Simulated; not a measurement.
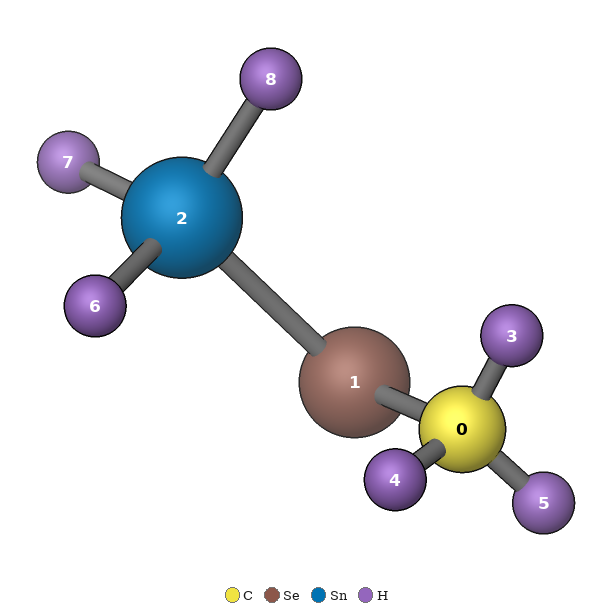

The structure as it stands in the input. Atoms are numbered from 0, in the order of the input.

The calculation was set up as follows.

```yaml
crystal:
  periodic: [false, false, false]
  atoms:
    - {symbol: C, position_ang: [-0.722173, 1.123474, -1.054075]}
    - {symbol: Se, position_ang: [-0.510367, -0.820040, -1.188622]}
    - {symbol: Sn, position_ang: [0.711658, -1.144472, 0.993272]}
    - {symbol: H, position_ang: [-1.320625, 1.385733, -0.183790]}
    - {symbol: H, position_ang: [0.248718, 1.613479, -1.013672]}
    - {symbol: H, position_ang: [-1.244924, 1.433360, -1.957628]}
    - {symbol: H, position_ang: [2.138032, -0.203281, 0.981612]}
    - {symbol: H, position_ang: [1.071560, -2.803478, 1.121264]}
    - {symbol: H, position_ang: [-0.283379, -0.630974, 2.284340]}
basis:
  gaussian: {orbitals: def2-SVP}
hamiltonian: {xc: {name: BLYP}, dispersion: d4}
md: {timestep: 1 fs, n_steps: 30, ensemble: nve, temperature: 500, initial_velocities: maxwell_boltzmann, seed: 837}
```

It was started with:

```sh
dft run in.yaml --threads 4 --pin off --events-out ev --progress --plain --max-ram 10444MiB
```

Output (its end):

```
mean field -72305.12968654 eV, -2657.1645058031 hartree, gradient 1.5e-5 eV, S^2 0.000000; 1 other end points of the search recorded, 0 dependent functions left out
the calculation of the forces begins
reference -72305.13005401 eV, -2657.1645193073 hartree; 34, 34 occupied and 68, 68 virtual orbitals, 1143 factors
md step    30: t =    30.00 fs  T =   310.9 K  F+E_penalty+E_count = -72305.52773944 eV  E_kin = 0.281350 eV  conserved = -72305.24638959 eV  (27 SCF iters, 3 dispersion substeps)
Total energy: -72305.52810691 eV, -2657.1791474816 hartree
Atom 0 at    -0.819934     1.218091    -1.071467 Å, force     0.352618    -0.077786     0.241255 eV/Å
Atom 1 at    -0.525591    -0.817815    -1.246401 Å, force     0.017660     0.776960     0.587604 eV/Å
Atom 2 at     0.731337    -1.159709     1.033749 Å, force     0.471423     1.309246     0.163088 eV/Å
Atom 3 at    -1.388813     1.540708    -0.142675 Å, force     0.419091    -0.466738    -0.765356 eV/Å
Atom 4 at     0.148894     1.770325    -1.163483 Å, force    -0.229569    -0.347498     0.304798 eV/Å
Atom 5 at    -1.366472     1.450442    -1.994698 Å, force    -0.431313     0.097032    -0.048938 eV/Å
Atom 6 at     2.428074    -0.484160     0.967113 Å, force    -0.766859    -0.296224    -0.027279 eV/Å
Atom 7 at     0.895397    -2.861319     1.191336 Å, force    -0.146803    -0.199194     0.229343 eV/Å
Atom 8 at    -0.067727    -0.128467     2.341561 Å, force     0.313754    -0.795798    -0.684516 eV/Å
Dipole moment:    -0.030402     0.144353     0.116209 e Å
```

Self-consistency was reached.

Time and hardware: the run behind this (9 atoms in its input) took 31 s (wall time) on 4 threads of Arm Neoverse V1. The host was shared with other jobs. The program was a development build.
